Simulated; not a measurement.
# One crystal, many levels of theory: Al5InSb5As (zincblende [001] superlattice), part 2 of 2

What gap does each level of theory give for Al5InSb5As (zincblende [001] superlattice), and in what time?

Density functionals, hybrids and G0W0, plane waves, PAW. Known limits of the many-body steps: finite bands, screening cutoff and k mesh; no spin-orbit coupling in G0W0; d shells not analysed.

So far. Step 3 (PBEsol+SOC on the 6×6×2 mesh): Over mesh and listed points the gap is 0.657 eV, direct, at k = Γ. PBEsol+SOC against PBEsol: 0.657 − 0.820 = −0.163 eV, with the same mesh, set of files (read in its fully relativistic form for the spin-orbit run) and cutoff, and both edges at the same k points.

## Step 5: G0W0@PBEsol, 4×4×2 mesh, 1447 empty bands, screening to 150 eV, PAW set soft_1 files

G0W0 replaces the xc potential by a self-energy built once from the orbitals of the start. Levels are corrected in the window of bands that the input names, at points of the mesh.

This step: G0W0 on PBEsol, plane waves, PAW; PAW set soft_1.

File input.yaml:

```yaml
crystal:
  lattice:
    - [4.352056183, 0.0, 0.0]
    - [0.0, 4.3397031187, 0.0]
    - [0.0, 0.0, 18.3785229519]
  atoms:
    - { symbol: In, position: [0.0, 0.0, 0.0503056873] }
    - { symbol: As, position: [0.5, 0.0, 0.1330910919] }
    - { symbol: Al, position: [0.5, 0.5, 0.203029881] }
    - { symbol: Sb, position: [0.0, 0.5, 0.2861740372] }
    - { symbol: Al, position: [0.0, 0.0, 0.369987771] }
    - { symbol: Sb, position: [0.5, 0.0, 0.4536652092] }
    - { symbol: Al, position: [0.5, 0.5, 0.5376318396] }
    - { symbol: Sb, position: [0.0, 0.5, 0.6212520614] }
    - { symbol: Al, position: [0.0, 0.0, 0.7052710812] }
    - { symbol: Sb, position: [0.5, 0.0, 0.7889160598] }
    - { symbol: Al, position: [0.5, 0.5, 0.8730585887] }
    - { symbol: Sb, position: [0.0, 0.5, 0.9556344932] }
kpoints:
  mp_grid: { grid: [4, 4, 2] }
hamiltonian:
  xc: pbesol
  pseudopotentials: { kind: paw, paw: { folder: soft_1 }, xc_functional: pbe }
scf:
  occupations: { method: fixed }
gw:
  n_empty_bands: 1447
  ecut_chi: 150.0
  qp_bands: [v4, c4]
  qp_kpoints: band_edges
  screening: { model: contour_deformation }
```

Launch:

```bash
$ dft run input.yaml --threads 3 --pin off --max-ram 92160MiB --backend cuda --events-out ev --progress --plain --runs-dir out --devices 1 --max-vram 13GiB
```

Numbers of over 12 decimals in the logs are rounded to 6 here.

Log:

```text
GPUs: using 1 of 1 available (devices: 1).
[...]
GPU FFT provider: cuFFT
GPU libraries: cuBLAS 13.8.2, cuFFT 12.4.0, cuSOLVER 12.3.4
Crystal: 12 atoms, lattice volume = 347.108 Å³
Basis set: ecut = 420 eV, 6789 PW (Γ)
Bands: 71, of which v1, the nominal top of the filled ones, is band 59 counted from 1 (58 counted from 0)
Symmetry: 4 space group operations
[...]
k-points: 18 of 32
[...]
0    63      7.7797    -6.4873    -3.6898   -10.2340  0.7686     7.8366     7.8365  root
[...]
17    60      7.9479    -5.6660    -3.7160    -9.3934  0.7706     7.9593     7.9593  root
    17    61      7.9622    -5.7584    -3.7148    -9.4847  0.7708     7.9738     7.9738  root
    17    62      7.9695    -6.0159    -3.7039    -9.7277  0.7723     7.9774     7.9774  root
    17    63      8.0624    -7.4849    -3.6850   -11.2140  0.7685     8.1066     8.1065  root
[key lines of the parts left out:]
SCF converged after 10 iterations
Free energy (F): -45003.444554 eV
Fermi energy:    6.459082 eV
```

Run time: 5.4 min. Hardware: 1 × NVIDIA H100 80GB HBM3 (shared by 6 runs) with 3 threads of AMD EPYC 7R13 (Zen 3), shared host; peak memory 9.9 GiB; 9.3 min of CPU time.

This step gave:

| Quantity | Value |
| --- | --- |
| bands summed | 1506 |
| RPA ε∞ on this mesh (eigenvalues) | 13.81, 17.96, 18.57 |
| plane waves in the screening matrix | 1457 |
| G0W0 gap over the corrected points | 1.437 eV |
| k of the valence top | 0, 0, 0 |
| k of the conduction bottom | 0, -0.5, -0.5 |
| starting gap on the mesh | 0.8159 eV |
| Z at the valence top | 0.7618 |
| Z at the conduction bottom | 0.7714 |
| least direct G0W0 gap over the corrected points | 1.442 eV |

Over 12 of 18 irreducible mesh points the G0W0 gap is 1.437 eV, from k = Γ to k = (0.000, -0.500, -0.500). The PBEsol gap of this run on the mesh is 0.816 eV. Other states bound it: the two that bound the G0W0 gap lie 0.823 eV apart in PBEsol, so state for state the correction is 1.437 − 0.823 = +0.614 eV, while gap against gap it is 1.437 − 0.816 = +0.621 eV.

## Step 6: Gap and time by level

Each gap is the least one over the points named; times are wall times on shared hosts, not benchmarks. A G0W0 time includes the run's own self-consistent start. Runs with listed points see these and the mesh alone, so an edge that moves elsewhere is missed. Rows marked * are further runs, not shown as steps, whose inputs differ from the G0W0 step on the same start in the columns given; solver thresholds can differ too.

```csv
level,mesh,"files, cutoff","bands summed, screening",points,gap (eV),valence top,conduction bottom,least direct gap (eV),time
PBEsol,6×6×2,"soft_1 PAW, 420 eV",-,mesh and path,0.820,Γ,Γ,0.820,15 s
PBEsol+SOC,6×6×2,"soft_1 PAW, 420 eV",-,mesh and listed points,0.657,Γ,Γ,0.657,19 s
HSE06,4×4×2,"soft_1 PAW, 420 eV",-,mesh and listed points,1.504,Γ,Γ,1.504,91 s
G0W0@PBEsol*,4×4×2,"soft_1 PAW, 420 eV","425, 60 eV",12 of 18 irreducible mesh points,1.301,Γ,"(0.000, 0.000, -0.500)",1.353,65 s
G0W0@PBEsol,4×4×2,"soft_1 PAW, 420 eV","1506, 150 eV",12 of 18 irreducible mesh points,1.437,Γ,"(0.000, -0.500, -0.500)",1.442,5.4 min
```

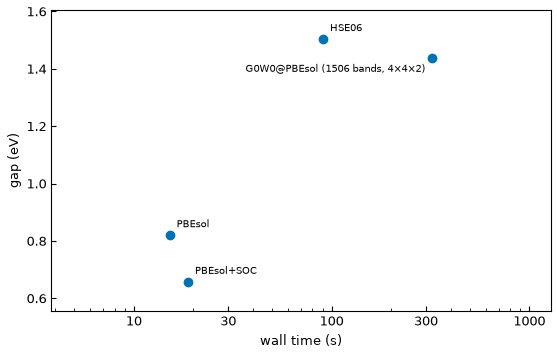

Gap against wall time for the runs shown as steps.

## Step 7: Outcome

* PBEsol, over mesh and path: 0.820 eV
* PBEsol+SOC, over mesh and listed points: 0.657 eV
* HSE06, over mesh and listed points: 1.504 eV
* G0W0@PBEsol (1506 bands, 4×4×2), over 12 of 18 irreducible mesh points: 1.437 eV
* known limits: finite bands, screening cutoff and k mesh; no spin-orbit coupling in G0W0; d shells not analysed

What this shows: The rows run from 0.657 eV (PBEsol+SOC) to 1.504 eV (HSE06). They differ in mesh, bands and screening cutoff of G0W0 and the points over which the gap was sought as well as in level, so only pairs that share these are like for like. PBEsol+SOC against PBEsol: 0.657 − 0.820 = −0.163 eV, with the same mesh, set of files (read in its fully relativistic form for the spin-orbit run) and cutoff, and both edges at the same k points. The spin-orbit run sees mesh and listed points alone, so its gap is an upper bound: the coupling can move an edge off these points, the more so as this crystal has no centre of inversion, and the change over the zone, its sign included where it is small, is not known. G0W0@PBEsol (1506 bands, 4×4×2) moves the gap of its own start on the mesh by 1.437 − 0.816 = +0.621 eV, with other states at the edges (they lie 0.823 eV apart at the start). Both edges that PBEsol shows over mesh and path lie at k points where levels were corrected. G0W0 has the conduction bottom at another k point than that. Levels at other points were not corrected, so a lower G0W0 gap elsewhere in the zone is not ruled out. What spin-orbit coupling does to the G0W0 levels was not computed, so no sum with the G0W0 gap is formed. For G0W0@PBEsol: from 425 bands and 60 eV to 1506 bands and 150 eV the gap moves by 1.437 − 1.301 = +0.136 eV; bands and screening cutoff rise together, so their parts are not told apart. The states that bound the gap change along the series, so no limit is drawn and it is not known. The G0W0 runs are scalar-relativistic. One-shot GW is known to converge slowly in bands for compounds with shallow d shells. The cell holds In; the filling of the d shell and its place against the gap were not analysed here. No pair of G0W0 runs that differ in the mesh alone is shown (4×4×2 is a supercell whose nearest images lie 17 Å apart), so the error from the mesh is not known here. G0W0 is shown with one set of atomic data (soft_1 PAW), so the error from the files is not known here.

[Paths, hosts, dates, memory and timing lines, banners, echoed tables and standing remarks are left out of the program output.]

[Logs are printed without paths, hosts, clocks, repeated set-up lines and the standing remarks that a program may print on its own settings, such as how far it seeks lower states.]

[Runs of the session that timed out or met a known fault of the program may be left out.]

[Cells called generated may have been cut or substituted from an entry of the Crystallography Open Database or the Materials Project.]

[Hosts, paths, dates, database ids (printed as entryN), source tags and the programs' standing remarks are cut or masked in the printed files.]

[Where an RPA ε∞ is given, it is that of the G0W0 mesh and is not shown converged in it. Names of k-points follow the symmetry that the program found, which can be lower than the space group named. Band edges on a path are those of the sampled points; other points can move an edge, and change direct to indirect where valleys lie close.]

[Hybrid gaps are those of their k-mesh and are not shown converged in it.]
